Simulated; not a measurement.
**GaAs: geometry relaxation (part 1 of 2)**

GaAs (slab, 4 atoms in the cell), computed with DFT PBE+D3(BJ), scalar-relativistic, plane waves, PAW, PAW set soft_1, no spin polarisation.

The input holds or restrains some coordinates. Forces given for the steps count only the free coordinates. Figures and captions count atoms from 1; the log counts them from 0 in places.

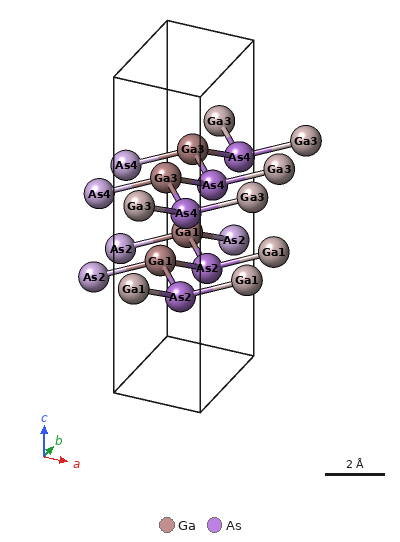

Fig. 1: The structure as given in the input (ball-and-stick view of the 1 × 2 repeat of the cell, with the vacuum cut short, seen slightly off an axis; neighbours outside the cell are drawn fainter; atoms are numbered from 1 in the order of the input). An atom can appear more than once, as a periodic image. Near neighbours in the periodic cell (some may lie outside the picture): Ga has 3 As at 2.43 Å; As has 3 Ga at 2.43 Å.

The input
```yaml
crystal:
  lattice:
    - [4.0241507487, 0.0, 0.0]
    - [-2.0120753743, 3.485016777, 0.0]
    - [0.0, 0.0, 18.6752064846]
  atoms:
    - { symbol: Ga, position: [0.3333333333, 0.6666666667, 0.278898513] }
    - { symbol: As, position: [0.6666666667, 0.3333333333, 0.2409611912] }
    - { symbol: Ga, position: [0.5, 1.3333333333, 0.4584651468] }
    - { symbol: As, position: [0.8333333333, 1.0, 0.4212183859] }
basis:
  ecutwfc: 420
kpoints:
  mp_grid: { grid: [9, 9, 1] }
hamiltonian:
  xc: pbe
  pseudopotentials: { kind: paw, paw: { folder: soft_1 } }
  dispersion: d3bj
scf:
  occupations: { method: gaussian, width: 0.05 }
output:
  forces: true
  eigenvalues: true
relax:
  adjacent_minimum: "off"
  f_tol: 0.003
  max_steps: 20
  constraints: [{ site: 1 }, { sites: [0, 2, 3], fix: xy }]
efield:
  axis: 3
  dipole_correction: true
  ramp_width: 0.04
```

Run on 1 thread of Arm Neoverse V2, 24 GiB of memory available, shared host.

Launched with:
```bash
dft run input.yaml --threads 1 --pin off --max-ram 3072MiB --backend cpu --events-out ev --progress --plain --runs-dir out
```

Log
```
Engine: dft, aarch64-unknown-linux-gnu
Pseudopotentials: kind: paw
Pseudopotential: Ga, paw, valence charge 13, recommended cutoff 420 eV (normal), [file]
Pseudopotential: As, paw, valence charge 15, recommended cutoff 420 eV (normal), [file]
Functional definition: PBE
  parameter kappa = 0.804
  parameter beta = 0.06672455060314922
  exchange = pbe_x(kappa = kappa, mu = beta*pi^2/3)
  correlation = pbe_c(beta = beta)
Crystal: 4 atoms, lattice volume = 261.905 Å³
Basis set: ecut = 420 eV, 5151 PW (Γ), exchange–correlation on 54×54×250 points (8 copies of the dense FFT grid, shifted against one another)
Bands: 34, of which v1, the nominal top of the filled ones, is band 28 counted from 1 (27 counted from 0)
Symmetry: 1 space group operations
Space group: P1 (ITA 1), of the structure as read, at distance tolerance 6.4e-5 Å
k-points: 41 of 81 (time reversal used)
Non-local potential: Ga, projectors of the file, l = 0: 2, l = 1: 2, l = 2: 3, l = 3: 1
Non-local potential: As, projectors of the file, l = 0: 2, l = 1: 2, l = 2: 3, l = 3: 1
PAW form: soft (Blöchl's): semilocal exchange-correlation on the pseudo side does not see the compensation charge
PAW one-centre angular grid: Ga, 590 points (default); XC on 64 Gauss nodes
PAW one-centre angular grid: As, 590 points (default); XC on 64 Gauss nodes
Initial density: superposition of atomic densities (neutral atoms: chi_scale 0, normalization atom)
Initial wavefunctions: pseudopotential atomic-orbital guess
Functional: x = pbe(κ = 0.804, μ = 0.2195149727645171), c = pbe(β = 0.06672455060314922)
SCF iter   1: F=—  HF=-17279.442781 eV  |F-HF|=—  |Δ(HF+E_count)|=         —  Δρ=2.25e-2  dr2=2.58e0  ethr=3.10e-3  p=-0.000 e·Å  D=-1.29e-6 V/Å  ΔV_dip=0.00 eV  dr2_dipole=4.32e-1  V_vac-E_F(+/−)=5.90/5.90 eV  ⟨swp⟩=6.9  Hψ=6326  notcnv=0
efield: sawtooth ramp at fractional position 0.8297 (placed from the atoms, in the widest stretch of the axis that holds none; the zero of the levels goes with the place), width 0.0400; the density the first Hamiltonian is built on has a dipole p = -0.000 e·Å; the dipole correction subtracts the counter field D = -1.29e-6 V/Å, which shifts the + side's vacuum level by +0.00 eV against the − side's; the planar-averaged density in the ramp window peaks in size at 1.7e-6 e/Å³
preconditioner: auto → Resta (q_TF=auto, 2.110 Å⁻¹)  ε∞=2.0  [insulator: Δε(μ)=0.835 eV  Ē_g=13.631 eV  σ=0.050 eV  W_gap=1.00  n_scr=54 (ndim 8)  ℏωp=13.8 eV  f_vac=0.589  D(μ)=0.00/eV (n_scr^D=0)  ε∞_Penn≈2.0  vacuum switching on, ρ_ref=1.3e-2 e/Å³]
SCF iter   2: F=—  HF=-17279.472483 eV  |F-HF|=—  |Δ(HF+E_count)|=   2.97e-2  Δρ=1.58e-2  dr2=7.20e0  ethr=3.10e-3  p=0.298 e·Å  D=2.06e-1 V/Å  ΔV_dip=-3.84 eV  dr2_dipole=3.33e0  V_vac-E_F(+/−)=2.93/6.77 eV  ⟨swp⟩=4.3  Hψ=2857  notcnv=0  defer=56  recentre
preconditioner: auto → LDOS  [metal: Δε(μ)=0.020 eV  Ē_g=13.782 eV  σ=0.050 eV  W_gap=0.23  n_scr=54 (ndim 8)  ℏωp=13.8 eV  f_vac=0.594  D(μ)=2.61/eV (n_scr^D=6)  β→1.0]
SCF iter   3: F=—  HF=-17279.099278 eV  |F-HF|=—  |Δ(HF+E_count)|=   3.73e-1  Δρ=1.44e-2  dr2=1.03e0  ethr=3.10e-3  p=0.040 e·Å  D=2.76e-2 V/Å  ΔV_dip=-0.52 eV  dr2_dipole=1.82e-1  V_vac-E_F(+/−)=5.23/5.75 eV  ⟨swp⟩=3.0  Hψ=2176  notcnv=0  defer=62
SCF iter   4: F=—  HF=-17278.917246 eV  |F-HF|=—  |Δ(HF+E_count)|=   1.82e-1  Δρ=2.81e-3  dr2=2.12e-2  ethr=1.84e-3  p=0.117 e·Å  D=8.08e-2 V/Å  ΔV_dip=-1.51 eV  dr2_dipole=3.11e-5  V_vac-E_F(+/−)=3.89/5.40 eV  ⟨swp⟩=3.0  Hψ=2131  notcnv=0  defer=63
SCF iter   5: F=—  HF=-17278.903027 eV  |F-HF|=—  |Δ(HF+E_count)|=   1.42e-2  Δρ=8.03e-4  dr2=2.27e-3  ethr=3.78e-5  p=0.115 e·Å  D=7.91e-2 V/Å  ΔV_dip=-1.48 eV  dr2_dipole=7.04e-4  V_vac-E_F(+/−)=3.92/5.39 eV  ⟨swp⟩=2.0  Hψ=2252  notcnv=0  defer=63
SCF iter   6: F=—  HF=-17278.902991 eV  |F-HF|=—  |Δ(HF+E_count)|=   3.57e-5  Δρ=2.01e-4  dr2=2.56e-4  ethr=4.06e-6  p=0.111 e·Å  D=7.64e-2 V/Å  ΔV_dip=-1.43 eV  dr2_dipole=9.90e-5  V_vac-E_F(+/−)=3.94/5.36 eV  ⟨swp⟩=2.0  Hψ=2071  notcnv=0  defer=63
SCF iter   7: F=—  HF=-17278.903051 eV  |F-HF|=—  |Δ(HF+E_count)|=   5.95e-5  Δρ=5.31e-5  dr2=2.56e-5  ethr=4.56e-7  p=0.109 e·Å  D=7.50e-2 V/Å  ΔV_dip=-1.40 eV  dr2_dipole=1.80e-9  V_vac-E_F(+/−)=3.95/5.36 eV  ⟨swp⟩=2.0  Hψ=1864  notcnv=0  defer=63
SCF iter   8: F=—  HF=-17278.903034 eV  |F-HF|=—  |Δ(HF+E_count)|=   1.69e-5  Δρ=2.11e-5  dr2=3.35e-6  ethr=4.57e-8  p=0.109 e·Å  D=7.51e-2 V/Å  ΔV_dip=-1.40 eV  dr2_dipole=2.45e-8  V_vac-E_F(+/−)=3.95/5.35 eV  ⟨swp⟩=2.7  Hψ=2362  notcnv=0  defer=63
iter 9 did not close the SCF: its close was put off until two iterations running show no level that it waits for move by more than its bar (scf_convergence_deferred on its scf_iter line)
SCF iter   9: F=-17278.903034 eV  HF=-17278.903034 eV  |F-HF|=1.44e-7  |Δ(HF+E_count)|=   7.83e-8  Δρ=8.21e-6  dr2=1.16e-7  ethr=4.02e-10  p=0.109 e·Å  D=7.51e-2 V/Å  ΔV_dip=-1.40 eV  dr2_dipole=4.59e-9  V_vac-E_F(+/−)=3.95/5.35 eV  ⟨swp⟩=13.8  Hψ=7408  notcnv=0
iter 10 did not close the SCF: its close was put off until two iterations running show no level that it waits for move by more than its bar (scf_convergence_deferred on its scf_iter line)
SCF iter  10: F=-17278.903034 eV  HF=-17278.903034 eV  |F-HF|=1.55e-8  |Δ(HF+E_count)|=   1.68e-7  Δρ=2.54e-6  dr2=1.47e-8  ethr=2.07e-10  p=0.109 e·Å  D=7.51e-2 V/Å  ΔV_dip=-1.40 eV  dr2_dipole=8.38e-10  V_vac-E_F(+/−)=3.95/5.35 eV  ⟨swp⟩=3.9  Hψ=5686  notcnv=0
SCF iter  11: F=-17278.903034 eV  HF=-17278.903034 eV  |F-HF|=4.26e-10  |Δ(HF+E_count)|=   2.18e-8  Δρ=5.52e-7  dr2=7.28e-10  ethr=2.63e-11  p=0.109 e·Å  D=7.51e-2 V/Å  ΔV_dip=-1.40 eV  dr2_dipole=6.18e-11  V_vac-E_F(+/−)=3.95/5.35 eV  ⟨swp⟩=3.6  Hψ=4622  notcnv=0
SCF 1 converged in 11 iterations: F = -17278.903034 eV  dr2 = 7.28e-10
  greatest PAW one-centre occupation: 0.999 electrons in one spin orbital (limit 2), on the As atom at site 3 (counted from 0), in its partial waves of l = 2
relax step   1: F+E_penalty+E_count = -17278.90303400 eV  Δ(F+E_penalty+E_count) = +0.000e0 eV  max|allowed force component| = 2.321e-1 eV/Å  Δτ_max = 0.0000 Å  (11 SCF iters, dr2 threshold 2.25e-7 eV, accepted)
Initial density: handed on by an earlier stage of this run
Initial wavefunctions: those handed on with the density
iter 1 solved again at ethr=1.28e-4 eV; its pass at ethr=3.10e-3 eV (dr2=7.17e-2 eV) is discarded
SCF iter   1: F=—  HF=-17278.935011 eV  |F-HF|=—  |Δ(HF+E_count)|=         —  Δρ=6.57e-3  dr2=7.38e-2  ethr=1.28e-4  p=0.109 e·Å  D=7.51e-2 V/Å  ΔV_dip=-1.40 eV  dr2_dipole=2.18e-3  V_vac-E_F(+/−)=3.91/5.31 eV  ⟨swp⟩=1.0  Hψ=5502  notcnv=0  defer=63
efield: sawtooth ramp at fractional position 0.8297 (handed on by an earlier solve), width 0.0400; the density the first Hamiltonian is built on has a dipole p = 0.109 e·Å; the dipole correction subtracts the counter field D = 7.51e-2 V/Å, which shifts the + side's vacuum level by -1.40 eV against the − side's; the planar-averaged density in the ramp window peaks in size at 7.3e-6 e/Å³
preconditioner: auto → Resta (q_TF=auto, 2.110 Å⁻¹)  ε∞=2.0  [insulator: Δε(μ)=0.575 eV  Ē_g=13.891 eV  σ=0.050 eV  W_gap=1.00  n_scr=54 (ndim 8)  ℏωp=13.8 eV  f_vac=0.592  D(μ)=0.00/eV (n_scr^D=0)  ε∞_Penn≈2.0  vacuum switching on, ρ_ref=1.4e-2 e/Å³]
SCF iter   2: F=—  HF=-17278.928275 eV  |F-HF|=—  |Δ(HF+E_count)|=   6.74e-3  Δρ=3.04e-3  dr2=2.24e-2  ethr=1.28e-4  p=0.089 e·Å  D=6.16e-2 V/Å  ΔV_dip=-1.15 eV  dr2_dipole=5.55e-3  V_vac-E_F(+/−)=4.12/5.27 eV  ⟨swp⟩=3.0  Hψ=2377  notcnv=0  defer=63
SCF iter   3: F=—  HF=-17278.927980 eV  |F-HF|=—  |Δ(HF+E_count)|=   2.96e-4  Δρ=1.82e-3  dr2=1.35e-2  ethr=4.00e-5  p=0.118 e·Å  D=8.18e-2 V/Å  ΔV_dip=-1.53 eV  dr2_dipole=4.73e-3  V_vac-E_F(+/−)=3.84/5.37 eV  ⟨swp⟩=2.1  Hψ=1718  notcnv=0  defer=63
SCF iter   4: F=—  HF=-17278.927519 eV  |F-HF|=—  |Δ(HF+E_count)|=   4.60e-4  Δρ=8.31e-4  dr2=3.27e-3  ethr=2.41e-5  p=0.102 e·Å  D=7.06e-2 V/Å  ΔV_dip=-1.32 eV  dr2_dipole=9.18e-4  V_vac-E_F(+/−)=3.93/5.25 eV  ⟨swp⟩=2.0  Hψ=1901  notcnv=0  defer=65
SCF iter   5: F=—  HF=-17278.927379 eV  |F-HF|=—  |Δ(HF+E_count)|=   1.40e-4  Δρ=2.79e-4  dr2=1.99e-4  ethr=5.84e-6  p=0.108 e·Å  D=7.43e-2 V/Å  ΔV_dip=-1.39 eV  dr2_dipole=3.21e-5  V_vac-E_F(+/−)=3.89/5.28 eV  ⟨swp⟩=2.0  Hψ=1448  notcnv=0  defer=65
SCF iter   6: F=—  HF=-17278.927462 eV  |F-HF|=—  |Δ(HF+E_count)|=   8.30e-5  Δρ=7.27e-5  dr2=1.33e-5  ethr=3.55e-7  p=0.109 e·Å  D=7.53e-2 V/Å  ΔV_dip=-1.41 eV  dr2_dipole=3.50e-7  V_vac-E_F(+/−)=3.88/5.29 eV  ⟨swp⟩=2.3  Hψ=1995  notcnv=0  defer=65
iter 7 did not close the SCF: its close was put off until two iterations running show no level that it waits for move by more than its bar (scf_convergence_deferred on its scf_iter line)
SCF iter   7: F=-17278.927463 eV  HF=-17278.927463 eV  |F-HF|=5.42e-7  |Δ(HF+E_count)|=   3.70e-7  Δρ=2.12e-5  dr2=8.21e-7  ethr=6.01e-9  p=0.109 e·Å  D=7.55e-2 V/Å  ΔV_dip=-1.41 eV  dr2_dipole=3.00e-8  V_vac-E_F(+/−)=3.88/5.29 eV  ⟨swp⟩=11.5  Hψ=7233  notcnv=0
SCF iter   8: F=-17278.927464 eV  HF=-17278.927464 eV  |F-HF|=5.11e-8  |Δ(HF+E_count)|=   6.94e-7  Δρ=5.82e-6  dr2=8.36e-8  ethr=1.47e-9  p=0.109 e·Å  D=7.55e-2 V/Å  ΔV_dip=-1.41 eV  dr2_dipole=3.15e-10  V_vac-E_F(+/−)=3.88/5.29 eV  ⟨swp⟩=3.6  Hψ=5519  notcnv=0
SCF 2 converged in 8 iterations: F = -17278.927464 eV  dr2 = 8.36e-8
relax step   2: F+E_penalty+E_count = -17278.92746361 eV  Δ(F+E_penalty+E_count) = -2.443e-2 eV  max|allowed force component| = 1.128e-1 eV/Å  Δτ_max = 0.1946 Å  (8 SCF iters, dr2 threshold 3.37e-6 eV, accepted)
SCF iter   1: F=—  HF=-17278.919053 eV  |F-HF|=—  |Δ(HF+E_count)|=         —  Δρ=5.21e-3  dr2=2.65e-2  ethr=4.34e-4  p=0.109 e·Å  D=7.55e-2 V/Å  ΔV_dip=-1.41 eV  dr2_dipole=1.32e-4  V_vac-E_F(+/−)=3.86/5.27 eV  ⟨swp⟩=4.3  Hψ=3956  notcnv=0  defer=60
efield: sawtooth ramp at fractional position 0.8297 (handed on by an earlier solve), width 0.0400; the density the first Hamiltonian is built on has a dipole p = 0.109 e·Å; the dipole correction subtracts the counter field D = 7.55e-2 V/Å, which shifts the + side's vacuum level by -1.41 eV against the − side's; the planar-averaged density in the ramp window peaks in size at 3.3e-6 e/Å³
preconditioner: auto → Resta (q_TF=auto, 2.110 Å⁻¹)  ε∞=2.0  [insulator: Δε(μ)=0.577 eV  Ē_g=13.996 eV  σ=0.050 eV  W_gap=1.00  n_scr=54 (ndim 8)  ℏωp=13.8 eV  f_vac=0.596  D(μ)=0.00/eV (n_scr^D=0)  ε∞_Penn≈2.0  vacuum switching on, ρ_ref=1.4e-2 e/Å³]
SCF iter   2: F=—  HF=-17278.914300 eV  |F-HF|=—  |Δ(HF+E_count)|=   4.75e-3  Δρ=2.36e-3  dr2=7.70e-3  ethr=4.73e-5  p=0.113 e·Å  D=7.80e-2 V/Å  ΔV_dip=-1.46 eV  dr2_dipole=2.43e-3  V_vac-E_F(+/−)=3.88/5.33 eV  ⟨swp⟩=2.1  Hψ=2317  notcnv=0  defer=66
SCF iter   3: F=—  HF=-17278.914773 eV  |F-HF|=—  |Δ(HF+E_count)|=   4.73e-4  Δρ=1.05e-3  dr2=8.32e-3  ethr=1.37e-5  p=0.086 e·Å  D=5.95e-2 V/Å  ΔV_dip=-1.11 eV  dr2_dipole=3.14e-3  V_vac-E_F(+/−)=4.06/5.18 eV  ⟨swp⟩=2.0  Hψ=1697  notcnv=0  defer=66
SCF iter   4: F=—  HF=-17278.913610 eV  |F-HF|=—  |Δ(HF+E_count)|=   1.16e-3  Δρ=2.11e-4  dr2=1.33e-4  ethr=1.37e-5  p=0.096 e·Å  D=6.65e-2 V/Å  ΔV_dip=-1.24 eV  dr2_dipole=9.08e-6  V_vac-E_F(+/−)=4.03/5.27 eV  ⟨swp⟩=2.0  Hψ=1664  notcnv=0  defer=66
SCF iter   5: F=—  HF=-17278.913661 eV  |F-HF|=—  |Δ(HF+E_count)|=   5.14e-5  Δρ=6.95e-5  dr2=2.12e-5  ethr=2.38e-7  p=0.095 e·Å  D=6.58e-2 V/Å  ΔV_dip=-1.23 eV  dr2_dipole=1.38e-7  V_vac-E_F(+/−)=4.04/5.27 eV  ⟨swp⟩=2.0  Hψ=2550  notcnv=0  defer=66
SCF iter   6: F=—  HF=-17278.913659 eV  |F-HF|=—  |Δ(HF+E_count)|=   2.37e-6  Δρ=2.56e-5  dr2=2.95e-6  ethr=3.79e-8  p=0.095 e·Å  D=6.57e-2 V/Å  ΔV_dip=-1.23 eV  dr2_dipole=4.65e-8  V_vac-E_F(+/−)=4.04/5.27 eV  ⟨swp⟩=2.0  Hψ=2476  notcnv=0  defer=66
SCF iter   7: F=-17278.913659 eV  HF=-17278.913659 eV  |F-HF|=1.23e-9  |Δ(HF+E_count)|=   2.35e-9  Δρ=8.82e-6  dr2=2.77e-7  ethr=1.42e-9  p=0.095 e·Å  D=6.57e-2 V/Å  ΔV_dip=-1.23 eV  dr2_dipole=1.72e-9  V_vac-E_F(+/−)=4.04/5.27 eV  ⟨swp⟩=10.7  Hψ=6391  notcnv=0
SCF 3 converged in 7 iterations: F = -17278.913659 eV  dr2 = 2.77e-7
relax step   3: F+E_penalty+E_count = -17278.91365884 eV  Δ(F+E_penalty+E_count) = +1.380e-2 eV  max|allowed force component| = 2.469e-1 eV/Å  Δτ_max = 0.1215 Å  (7 SCF iters, dr2 threshold 7.95e-7 eV, rejected (line search))
```
